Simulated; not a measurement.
## Molecular dynamics of TaH3Cl2O3F (part 1 of 5)

The run: molecular dynamics of TaH3Cl2O3F, multiplicity 2. Method and program: UKS PBE/def2-SVP.

It belongs to a series of runs on one base structure; here: dynamics from the highest image of the converged band. Figures and captions count atoms from 1; the log counts them from 0 in places.

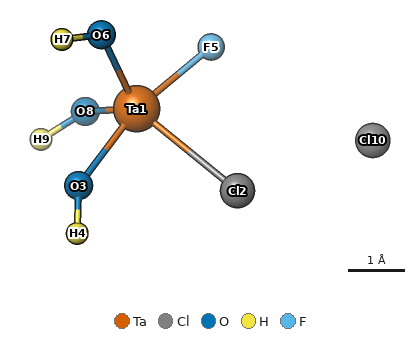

**Figure 1.** The input geometry (ball-and-stick view, seen at a tilt; atoms are numbered from 1 in the order of the input). Sticks mark near contacts.

Input file:
```yaml
crystal:
  periodic: [false, false, false]
  atoms:
    - { symbol: Ta, position_ang: [0.071623, -0.052269, 0.167444] }
    - { symbol: Cl, position_ang: [2.346901, -0.189526, 0.985694] }
    - { symbol: O, position_ang: [-0.354877, -0.225881, 2.030547] }
    - { symbol: H, position_ang: [-0.038437, -0.324423, 2.94249] }
    - { symbol: F, position_ang: [0.882637, 0.095128, -1.530655] }
    - { symbol: O, position_ang: [-0.867998, 1.587356, -0.035265] }
    - { symbol: H, position_ang: [-1.442839, 2.020584, 0.620938] }
    - { symbol: O, position_ang: [-0.946777, -1.572012, -0.347844] }
    - { symbol: H, position_ang: [-1.54557, -2.096673, 0.213314] }
    - { symbol: Cl, position_ang: [4.258439, -0.061382, -0.940163] }
magnetization:
  spin_polarized: true
  initial_magnetization: 1
basis:
  gaussian: { orbitals: def2-SVP }
hamiltonian:
  xc: pbe
md:
  timestep: 0.5
  n_steps: 200
  ensemble: nve
  temperature: 100.0
  initial_velocities: maxwell_boltzmann
  seed: 3069
```

Hardware: 4 threads of Arm Neoverse V2, 24 GiB of memory available, shared host.

Launched with:
```bash
dft run input.yaml --threads 4 --pin off --max-ram 5120MiB --backend cpu --events-out ev --progress --plain --runs-dir out
```

What the program printed:
```
Engine: dft, aarch64-unknown-linux-gnu
Functional definition: PBE
  parameter kappa = 0.804
  parameter beta = 0.06672455060314922
  exchange = pbe_x(kappa = kappa, mu = beta*pi^2/3)
  correlation = pbe_c(beta = beta)
1445 factors; their error is unknown
mean field evaluation 1: about -35458.6268 eV, gradient 7.3e1 eV
mean field evaluation 2: about -35186.6713 eV, gradient 2.4e2 eV
mean field evaluation 4: about -35473.9995 eV, gradient 3.1e1 eV
mean field evaluation 8: about -35477.4728 eV, gradient 8.7e-1 eV
mean field evaluation 16: about -35477.4066 eV, gradient 1.7e-3 eV
mean field evaluation 32: about -35477.3625 eV, gradient 2.5e0 eV
mean field -35477.40656492 eV, -1303.7706438111 hartree, gradient 3.0e-5 eV, S^2 0.751205; 4 other end points of the search recorded, 0 dependent functions left out
the calculation of the forces begins
reference -35477.40663027 eV, -1303.7706462125 hartree; 42, 41 occupied and 97, 98 virtual orbitals, 1445 factors
md step     0: t =     0.00 fs  T =   100.0 K  F+E_penalty+E_count = -35477.40656492 eV  E_kin = 0.103408 eV  conserved = -35477.30315692 eV  (92 SCF iters)
these checks for a lower state are left out or cut short: starts, cluster_reference, orbital_swaps, neighbouring_geometries, increment
1445 factors; their error is unknown
mean field -35477.40531645 eV, -1303.7705979304 hartree, gradient 1.9e-5 eV, S^2 0.751205; 0 other end points of the search recorded, 0 dependent functions left out
the calculation of the forces begins
reference -35477.40538177 eV, -1303.7706003309 hartree; 42, 41 occupied and 97, 98 virtual orbitals, 1445 factors
md step     1: t =     0.50 fs  T =    98.8 K  F+E_penalty+E_count = -35477.40531645 eV  E_kin = 0.102192 eV  conserved = -35477.30312463 eV  (38 SCF iters)
[... from here on the SCF iterations and repeated set-up lines of each step are left out, up to the last step ...]
md step     2: t =     1.00 fs  T =    95.8 K  F+E_penalty+E_count = -35477.40209109 eV  E_kin = 0.099050 eV  conserved = -35477.30304153 eV  (38 SCF iters)
md step     3: t =     1.50 fs  T =    92.1 K  F+E_penalty+E_count = -35477.39818619 eV  E_kin = 0.095238 eV  conserved = -35477.30294856 eV  (38 SCF iters)
md step     4: t =     2.00 fs  T =    89.1 K  F+E_penalty+E_count = -35477.39505864 eV  E_kin = 0.092171 eV  conserved = -35477.30288724 eV  (38 SCF iters)
md step     5: t =     2.50 fs  T =    87.8 K  F+E_penalty+E_count = -35477.39367194 eV  E_kin = 0.090789 eV  conserved = -35477.30288332 eV  (38 SCF iters)
md step     6: t =     3.00 fs  T =    88.1 K  F+E_penalty+E_count = -35477.39408851 eV  E_kin = 0.091151 eV  conserved = -35477.30293775 eV  (38 SCF iters)
md step     7: t =     3.50 fs  T =    89.4 K  F+E_penalty+E_count = -35477.39545322 eV  E_kin = 0.092426 eV  conserved = -35477.30302697 eV  (38 SCF iters)
md step     8: t =     4.00 fs  T =    90.2 K  F+E_penalty+E_count = -35477.39636801 eV  E_kin = 0.093257 eV  conserved = -35477.30311092 eV  (38 SCF iters)
md step     9: t =     4.50 fs  T =    89.3 K  F+E_penalty+E_count = -35477.39552222 eV  E_kin = 0.092374 eV  conserved = -35477.30314864 eV  (38 SCF iters)
md step    10: t =     5.00 fs  T =    86.3 K  F+E_penalty+E_count = -35477.39233019 eV  E_kin = 0.089213 eV  conserved = -35477.30311715 eV  (38 SCF iters)
md step    11: t =     5.50 fs  T =    81.5 K  F+E_penalty+E_count = -35477.38727959 eV  E_kin = 0.084253 eV  conserved = -35477.30302652 eV  (38 SCF iters)
md step    12: t =     6.00 fs  T =    76.2 K  F+E_penalty+E_count = -35477.38176334 eV  E_kin = 0.078842 eV  conserved = -35477.30292085 eV  (38 SCF iters)
md step    13: t =     6.50 fs  T =    72.1 K  F+E_penalty+E_count = -35477.37739876 eV  E_kin = 0.074542 eV  conserved = -35477.30285701 eV  (38 SCF iters)
md step    14: t =     7.00 fs  T =    69.9 K  F+E_penalty+E_count = -35477.37516104 eV  E_kin = 0.072290 eV  conserved = -35477.30287067 eV  (38 SCF iters)
md step    15: t =     7.50 fs  T =    69.5 K  F+E_penalty+E_count = -35477.37484270 eV  E_kin = 0.071890 eV  conserved = -35477.30295314 eV  (38 SCF iters)
md step    16: t =     8.00 fs  T =    69.8 K  F+E_penalty+E_count = -35477.37518768 eV  E_kin = 0.072132 eV  conserved = -35477.30305596 eV  (38 SCF iters)
md step    17: t =     8.50 fs  T =    69.1 K  F+E_penalty+E_count = -35477.37461882 eV  E_kin = 0.071496 eV  conserved = -35477.30312320 eV  (38 SCF iters)
md step    18: t =     9.00 fs  T =    66.7 K  F+E_penalty+E_count = -35477.37209655 eV  E_kin = 0.068974 eV  conserved = -35477.30312231 eV  (38 SCF iters)
md step    19: t =     9.50 fs  T =    62.4 K  F+E_penalty+E_count = -35477.36762797 eV  E_kin = 0.064570 eV  conserved = -35477.30305763 eV  (38 SCF iters)
md step    20: t =    10.00 fs  T =    57.3 K  F+E_penalty+E_count = -35477.36221128 eV  E_kin = 0.059248 eV  conserved = -35477.30296283 eV  (38 SCF iters)
md step    21: t =    10.50 fs  T =    52.6 K  F+E_penalty+E_count = -35477.35732089 eV  E_kin = 0.054439 eV  conserved = -35477.30288183 eV  (38 SCF iters)
md step    22: t =    11.00 fs  T =    49.7 K  F+E_penalty+E_count = -35477.35422155 eV  E_kin = 0.051372 eV  conserved = -35477.30284984 eV  (38 SCF iters)
md step    23: t =    11.50 fs  T =    48.9 K  F+E_penalty+E_count = -35477.35341379 eV  E_kin = 0.050534 eV  conserved = -35477.30288022 eV  (38 SCF iters)
md step    24: t =    12.00 fs  T =    49.8 K  F+E_penalty+E_count = -35477.35442296 eV  E_kin = 0.051463 eV  conserved = -35477.30295993 eV  (38 SCF iters)
md step    25: t =    12.50 fs  T =    51.2 K  F+E_penalty+E_count = -35477.35600545 eV  E_kin = 0.052951 eV  conserved = -35477.30305424 eV  (38 SCF iters)
md step    26: t =    13.00 fs  T =    51.8 K  F+E_penalty+E_count = -35477.35669750 eV  E_kin = 0.053578 eV  conserved = -35477.30311948 eV  (38 SCF iters)
md step    27: t =    13.50 fs  T =    50.7 K  F+E_penalty+E_count = -35477.35549896 eV  E_kin = 0.052377 eV  conserved = -35477.30312147 eV  (38 SCF iters)
md step    28: t =    14.00 fs  T =    47.7 K  F+E_penalty+E_count = -35477.35239677 eV  E_kin = 0.049342 eV  conserved = -35477.30305447 eV  (38 SCF iters)
md step    29: t =    14.50 fs  T =    44.0 K  F+E_penalty+E_count = -35477.34844082 eV  E_kin = 0.045491 eV  conserved = -35477.30294951 eV  (37 SCF iters)
md step    30: t =    15.00 fs  T =    41.0 K  F+E_penalty+E_count = -35477.34525497 eV  E_kin = 0.042392 eV  conserved = -35477.30286248 eV  (38 SCF iters)
md step    31: t =    15.50 fs  T =    40.0 K  F+E_penalty+E_count = -35477.34417726 eV  E_kin = 0.041334 eV  conserved = -35477.30284309 eV  (38 SCF iters)
md step    32: t =    16.00 fs  T =    41.2 K  F+E_penalty+E_count = -35477.34550503 eV  E_kin = 0.042602 eV  conserved = -35477.30290289 eV  (38 SCF iters)
md step    33: t =    16.50 fs  T =    43.8 K  F+E_penalty+E_count = -35477.34831902 eV  E_kin = 0.045311 eV  conserved = -35477.30300762 eV  (38 SCF iters)
md step    34: t =    17.00 fs  T =    46.3 K  F+E_penalty+E_count = -35477.35100215 eV  E_kin = 0.047902 eV  conserved = -35477.30309973 eV  (37 SCF iters)
md step    35: t =    17.50 fs  T =    47.4 K  F+E_penalty+E_count = -35477.35211770 eV  E_kin = 0.048984 eV  conserved = -35477.30313324 eV  (38 SCF iters)
md step    36: t =    18.00 fs  T =    46.4 K  F+E_penalty+E_count = -35477.35112343 eV  E_kin = 0.048027 eV  conserved = -35477.30309628 eV  (38 SCF iters)
md step    37: t =    18.50 fs  T =    44.1 K  F+E_penalty+E_count = -35477.34856909 eV  E_kin = 0.045558 eV  conserved = -35477.30301156 eV  (38 SCF iters)
md step    38: t =    19.00 fs  T =    41.4 K  F+E_penalty+E_count = -35477.34575585 eV  E_kin = 0.042835 eV  conserved = -35477.30292095 eV  (38 SCF iters)
md step    39: t =    19.50 fs  T =    39.9 K  F+E_penalty+E_count = -35477.34408765 eV  E_kin = 0.041222 eV  conserved = -35477.30286557 eV  (38 SCF iters)
md step    40: t =    20.00 fs  T =    40.2 K  F+E_penalty+E_count = -35477.34442588 eV  E_kin = 0.041556 eV  conserved = -35477.30286957 eV  (37 SCF iters)
md step    41: t =    20.50 fs  T =    42.3 K  F+E_penalty+E_count = -35477.34670745 eV  E_kin = 0.043776 eV  conserved = -35477.30293168 eV  (38 SCF iters)
md step    42: t =    21.00 fs  T =    45.4 K  F+E_penalty+E_count = -35477.34996550 eV  E_kin = 0.046940 eV  conserved = -35477.30302566 eV  (38 SCF iters)
md step    43: t =    21.50 fs  T =    48.0 K  F+E_penalty+E_count = -35477.35274536 eV  E_kin = 0.049636 eV  conserved = -35477.30310929 eV  (38 SCF iters)
md step    44: t =    22.00 fs  T =    49.0 K  F+E_penalty+E_count = -35477.35376506 eV  E_kin = 0.050624 eV  conserved = -35477.30314154 eV  (38 SCF iters)
md step    45: t =    22.50 fs  T =    47.8 K  F+E_penalty+E_count = -35477.35254967 eV  E_kin = 0.049447 eV  conserved = -35477.30310248 eV  (37 SCF iters)
md step    46: t =    23.00 fs  T =    45.2 K  F+E_penalty+E_count = -35477.34972871 eV  E_kin = 0.046721 eV  conserved = -35477.30300767 eV  (38 SCF iters)
md step    47: t =    23.50 fs  T =    42.4 K  F+E_penalty+E_count = -35477.34678208 eV  E_kin = 0.043877 eV  conserved = -35477.30290548 eV  (94 SCF iters)
md step    48: t =    24.00 fs  T =    41.0 K  F+E_penalty+E_count = -35477.34528863 eV  E_kin = 0.042436 eV  conserved = -35477.30285285 eV  (38 SCF iters)
md step    49: t =    24.50 fs  T =    41.8 K  F+E_penalty+E_count = -35477.34605794 eV  E_kin = 0.043178 eV  conserved = -35477.30288018 eV  (38 SCF iters)
md step    50: t =    25.00 fs  T =    44.2 K  F+E_penalty+E_count = -35477.34866977 eV  E_kin = 0.045698 eV  conserved = -35477.30297132 eV  (37 SCF iters)
md step    51: t =    25.50 fs  T =    47.0 K  F+E_penalty+E_count = -35477.35171846 eV  E_kin = 0.048644 eV  conserved = -35477.30307456 eV  (37 SCF iters)
md step    52: t =    26.00 fs  T =    48.8 K  F+E_penalty+E_count = -35477.35359983 eV  E_kin = 0.050464 eV  conserved = -35477.30313544 eV  (37 SCF iters)
md step    53: t =    26.50 fs  T =    48.6 K  F+E_penalty+E_count = -35477.35335060 eV  E_kin = 0.050224 eV  conserved = -35477.30312642 eV  (37 SCF iters)
md step    54: t =    27.00 fs  T =    46.4 K  F+E_penalty+E_count = -35477.35108535 eV  E_kin = 0.048029 eV  conserved = -35477.30305670 eV  (37 SCF iters)
md step    55: t =    27.50 fs  T =    43.4 K  F+E_penalty+E_count = -35477.34787012 eV  E_kin = 0.044908 eV  conserved = -35477.30296164 eV  (37 SCF iters)
md step    56: t =    28.00 fs  T =    40.9 K  F+E_penalty+E_count = -35477.34517608 eV  E_kin = 0.042291 eV  conserved = -35477.30288470 eV  (37 SCF iters)
md step    57: t =    28.50 fs  T =    40.0 K  F+E_penalty+E_count = -35477.34420085 eV  E_kin = 0.041342 eV  conserved = -35477.30285888 eV  (37 SCF iters)
md step    58: t =    29.00 fs  T =    41.1 K  F+E_penalty+E_count = -35477.34534707 eV  E_kin = 0.042452 eV  conserved = -35477.30289489 eV  (37 SCF iters)
md step    59: t =    29.50 fs  T =    43.6 K  F+E_penalty+E_count = -35477.34805304 eV  E_kin = 0.045076 eV  conserved = -35477.30297728 eV  (37 SCF iters)
md step    60: t =    30.00 fs  T =    46.4 K  F+E_penalty+E_count = -35477.35103761 eV  E_kin = 0.047968 eV  conserved = -35477.30306947 eV  (37 SCF iters)
md step    61: t =    30.50 fs  T =    48.1 K  F+E_penalty+E_count = -35477.35287590 eV  E_kin = 0.049748 eV  conserved = -35477.30312749 eV  (38 SCF iters)
md step    62: t =    31.00 fs  T =    47.9 K  F+E_penalty+E_count = -35477.35268360 eV  E_kin = 0.049564 eV  conserved = -35477.30311952 eV  (37 SCF iters)
md step    63: t =    31.50 fs  T =    46.0 K  F+E_penalty+E_count = -35477.35060127 eV  E_kin = 0.047557 eV  conserved = -35477.30304467 eV  (37 SCF iters)
md step    64: t =    32.00 fs  T =    43.4 K  F+E_penalty+E_count = -35477.34779582 eV  E_kin = 0.044857 eV  conserved = -35477.30293888 eV  (37 SCF iters)
md step    65: t =    32.50 fs  T =    41.6 K  F+E_penalty+E_count = -35477.34589848 eV  E_kin = 0.043039 eV  conserved = -35477.30285934 eV  (37 SCF iters)
md step    66: t =    33.00 fs  T =    41.9 K  F+E_penalty+E_count = -35477.34612843 eV  E_kin = 0.043277 eV  conserved = -35477.30285175 eV  (37 SCF iters)
md step    67: t =    33.50 fs  T =    44.2 K  F+E_penalty+E_count = -35477.34860413 eV  E_kin = 0.045684 eV  conserved = -35477.30292003 eV  (37 SCF iters)
md step    68: t =    34.00 fs  T =    47.6 K  F+E_penalty+E_count = -35477.35228078 eV  E_kin = 0.049256 eV  conserved = -35477.30302495 eV  (36 SCF iters)
md step    69: t =    34.50 fs  T =    50.7 K  F+E_penalty+E_count = -35477.35554620 eV  E_kin = 0.052437 eV  conserved = -35477.30310940 eV  (36 SCF iters)
md step    70: t =    35.00 fs  T =    52.2 K  F+E_penalty+E_count = -35477.35709150 eV  E_kin = 0.053959 eV  conserved = -35477.30313257 eV  (36 SCF iters)
md step    71: t =    35.50 fs  T =    51.7 K  F+E_penalty+E_count = -35477.35654781 eV  E_kin = 0.053460 eV  conserved = -35477.30308803 eV  (37 SCF iters)
md step    72: t =    36.00 fs  T =    49.9 K  F+E_penalty+E_count = -35477.35459902 eV  E_kin = 0.051598 eV  conserved = -35477.30300111 eV  (38 SCF iters)
md step    73: t =    36.50 fs  T =    48.0 K  F+E_penalty+E_count = -35477.35259653 eV  E_kin = 0.049683 eV  conserved = -35477.30291315 eV  (37 SCF iters)
md step    74: t =    37.00 fs  T =    47.4 K  F+E_penalty+E_count = -35477.35191483 eV  E_kin = 0.049052 eV  conserved = -35477.30286295 eV  (37 SCF iters)
md step    75: t =    37.50 fs  T =    48.8 K  F+E_penalty+E_count = -35477.35333963 eV  E_kin = 0.050467 eV  conserved = -35477.30287227 eV  (38 SCF iters)
md step    76: t =    38.00 fs  T =    52.0 K  F+E_penalty+E_count = -35477.35672412 eV  E_kin = 0.053786 eV  conserved = -35477.30293784 eV  (37 SCF iters)
md step    77: t =    38.50 fs  T =    56.1 K  F+E_penalty+E_count = -35477.36104104 eV  E_kin = 0.058009 eV  conserved = -35477.30303201 eV  (37 SCF iters)
md step    78: t =    39.00 fs  T =    59.7 K  F+E_penalty+E_count = -35477.36482056 eV  E_kin = 0.061708 eV  conserved = -35477.30311209 eV  (38 SCF iters)
md step    79: t =    39.50 fs  T =    61.6 K  F+E_penalty+E_count = -35477.36681882 eV  E_kin = 0.063681 eV  conserved = -35477.30313785 eV  (37 SCF iters)
md step    80: t =    40.00 fs  T =    61.5 K  F+E_penalty+E_count = -35477.36663761 eV  E_kin = 0.063545 eV  conserved = -35477.30309281 eV  (38 SCF iters)
md step    81: t =    40.50 fs  T =    59.9 K  F+E_penalty+E_count = -35477.36497351 eV  E_kin = 0.061977 eV  conserved = -35477.30299651 eV  (37 SCF iters)
md step    82: t =    41.00 fs  T =    58.4 K  F+E_penalty+E_count = -35477.36330316 eV  E_kin = 0.060403 eV  conserved = -35477.30290013 eV  (38 SCF iters)
md step    83: t =    41.50 fs  T =    58.3 K  F+E_penalty+E_count = -35477.36309892 eV  E_kin = 0.060241 eV  conserved = -35477.30285834 eV  (38 SCF iters)
md step    84: t =    42.00 fs  T =    60.1 K  F+E_penalty+E_count = -35477.36499924 eV  E_kin = 0.062104 eV  conserved = -35477.30289521 eV  (38 SCF iters)
md step    85: t =    42.50 fs  T =    63.3 K  F+E_penalty+E_count = -35477.36844397 eV  E_kin = 0.065455 eV  conserved = -35477.30298885 eV  (37 SCF iters)
md step    86: t =    43.00 fs  T =    66.6 K  F+E_penalty+E_count = -35477.37200305 eV  E_kin = 0.068916 eV  conserved = -35477.30308689 eV  (37 SCF iters)
md step    87: t =    43.50 fs  T =    68.7 K  F+E_penalty+E_count = -35477.37417104 eV  E_kin = 0.071032 eV  conserved = -35477.30313938 eV  (37 SCF iters)
md step    88: t =    44.00 fs  T =    68.7 K  F+E_penalty+E_count = -35477.37413628 eV  E_kin = 0.071012 eV  conserved = -35477.30312456 eV  (38 SCF iters)
md step    89: t =    44.50 fs  T =    66.8 K  F+E_penalty+E_count = -35477.37212680 eV  E_kin = 0.069072 eV  conserved = -35477.30305471 eV  (38 SCF iters)
md step    90: t =    45.00 fs  T =    64.1 K  F+E_penalty+E_count = -35477.36923209 eV  E_kin = 0.066267 eV  conserved = -35477.30296468 eV  (38 SCF iters)
md step    91: t =    45.50 fs  T =    61.9 K  F+E_penalty+E_count = -35477.36686145 eV  E_kin = 0.063966 eV  conserved = -35477.30289504 eV  (38 SCF iters)
md step    92: t =    46.00 fs  T =    61.1 K  F+E_penalty+E_count = -35477.36610660 eV  E_kin = 0.063231 eV  conserved = -35477.30287600 eV  (37 SCF iters)
md step    93: t =    46.50 fs  T =    62.2 K  F+E_penalty+E_count = -35477.36726465 eV  E_kin = 0.064348 eV  conserved = -35477.30291666 eV  (38 SCF iters)
md step    94: t =    47.00 fs  T =    64.5 K  F+E_penalty+E_count = -35477.36969732 eV  E_kin = 0.066697 eV  conserved = -35477.30300064 eV  (38 SCF iters)
md step    95: t =    47.50 fs  T =    66.7 K  F+E_penalty+E_count = -35477.37209101 eV  E_kin = 0.069000 eV  conserved = -35477.30309131 eV  (38 SCF iters)
md step    96: t =    48.00 fs  T =    67.6 K  F+E_penalty+E_count = -35477.37303768 eV  E_kin = 0.069893 eV  conserved = -35477.30314461 eV  (38 SCF iters)
md step    97: t =    48.50 fs  T =    66.3 K  F+E_penalty+E_count = -35477.37171583 eV  E_kin = 0.068585 eV  conserved = -35477.30313063 eV  (38 SCF iters)
md step    98: t =    49.00 fs  T =    63.1 K  F+E_penalty+E_count = -35477.36834693 eV  E_kin = 0.065295 eV  conserved = -35477.30305186 eV  (90 SCF iters)
md step    99: t =    49.50 fs  T =    59.2 K  F+E_penalty+E_count = -35477.36414671 eV  E_kin = 0.061199 eV  conserved = -35477.30294737 eV  (38 SCF iters)
md step   100: t =    50.00 fs  T =    55.9 K  F+E_penalty+E_count = -35477.36071887 eV  E_kin = 0.057845 eV  conserved = -35477.30287386 eV  (38 SCF iters)
md step   101: t =    50.50 fs  T =    54.5 K  F+E_penalty+E_count = -35477.35918736 eV  E_kin = 0.056315 eV  conserved = -35477.30287236 eV  (38 SCF iters)
md step   102: t =    51.00 fs  T =    54.8 K  F+E_penalty+E_count = -35477.35957886 eV  E_kin = 0.056638 eV  conserved = -35477.30294094 eV  (38 SCF iters)
md step   103: t =    51.50 fs  T =    55.9 K  F+E_penalty+E_count = -35477.36084573 eV  E_kin = 0.057807 eV  conserved = -35477.30303827 eV  (38 SCF iters)
md step   104: t =    52.00 fs  T =    56.5 K  F+E_penalty+E_count = -35477.36148885 eV  E_kin = 0.058378 eV  conserved = -35477.30311116 eV  (38 SCF iters)
md step   105: t =    52.50 fs  T =    55.4 K  F+E_penalty+E_count = -35477.36037148 eV  E_kin = 0.057246 eV  conserved = -35477.30312514 eV  (38 SCF iters)
md step   106: t =    53.00 fs  T =    52.4 K  F+E_penalty+E_count = -35477.35726239 eV  E_kin = 0.054185 eV  conserved = -35477.30307778 eV  (39 SCF iters)
md step   107: t =    53.50 fs  T =    48.2 K  F+E_penalty+E_count = -35477.35288595 eV  E_kin = 0.049892 eV  conserved = -35477.30299422 eV  (38 SCF iters)
md step   108: t =    54.00 fs  T =    44.1 K  F+E_penalty+E_count = -35477.34853792 eV  E_kin = 0.045625 eV  conserved = -35477.30291256 eV  (38 SCF iters)
md step   109: t =    54.50 fs  T =    41.2 K  F+E_penalty+E_count = -35477.34549070 eV  E_kin = 0.042623 eV  conserved = -35477.30286782 eV  (38 SCF iters)
md step   110: t =    55.00 fs  T =    40.2 K  F+E_penalty+E_count = -35477.34444090 eV  E_kin = 0.041561 eV  conserved = -35477.30287942 eV  (38 SCF iters)
md step   111: t =    55.50 fs  T =    40.9 K  F+E_penalty+E_count = -35477.34520484 eV  E_kin = 0.042261 eV  conserved = -35477.30294365 eV  (38 SCF iters)
md step   112: t =    56.00 fs  T =    42.3 K  F+E_penalty+E_count = -35477.34678224 eV  E_kin = 0.043749 eV  conserved = -35477.30303318 eV  (38 SCF iters)
md step   113: t =    56.50 fs  T =    43.2 K  F+E_penalty+E_count = -35477.34778958 eV  E_kin = 0.044683 eV  conserved = -35477.30310616 eV  (38 SCF iters)
```

Run time: the PBE/def2-SVP dynamics run behind this (10 atoms in its input) took 11 min (wall time) on 4 threads of Arm Neoverse V2. The machine was shared with other jobs. The program was a development build.
